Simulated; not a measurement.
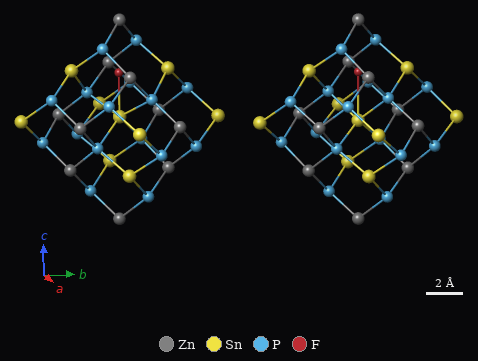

Two geometries of a defect cell of composition Zn16Sn16P32F (cell charge +1), drawn at one scale. One is the start of a relaxation, the other its converged end. The picture is a ball-and-stick view of the atoms within 5.8 Å of the atom that moves most (axes of the cell of the calculation (origin shifted)), seen slightly off an axis.

All numbers below come from DFT, PBEsol, PAW, plane waves. Settings: plane-wave cutoff 420 eV; k-point mesh 1 × 1 × 1; mesh shifted by (0.25, 0.25, 0.25); collinear spin; atoms relaxed in a fixed cell; force threshold 0.03 eV/Å; at most 80 steps.

Question: Which one is relaxed?

Answer: The left one is the relaxed one. The atoms of the start lie slightly off their symmetric places, so part of the fall in energy undoes that. The atom that moves furthest is a Sn atom (0.20 Å roughly along +c). By element the largest moves are Sn 0.20 Å, P 0.20 Å, Zn 0.12 Å, F 0.05 Å. The lattice vectors keep their values. Among the contacts that change: F–Sn 2.751 → 2.502 Å, P–Zn 2.396 → 2.297 Å, P–Sn 2.474 → 2.567 Å, P–Sn 2.498 → 2.562 Å. Bond angles that change, for instance: P–Sn–P 110.1° → 125.3°, Zn–P–Sn 108.3° → 115.6°, P–Sn–P 114.0° → 106.7°. Over 6 geometry steps the energy falls by 0.514 eV per cell of the calculation. The largest force component goes from 0.72 to 0.02 eV/Å. The program noted that the starting moments weren't kept.

Limits of the set-up: the cell is charged, on a uniform background, and energies carry no finite-size correction.

The run behind this (65 atoms in its input, 3 SCF iterations) took 10 s of wall time on one NVIDIA GB200 GPU, with 8 threads of Arm Neoverse V2. Command: `dft run in.yaml --threads 8 --pin off --max-ram 118750MiB --runs-dir r --events-out ev --progress --plain --backend cuda --devices 0, --max-vram 170GiB`. The host was shared with other jobs. The program was a development build.
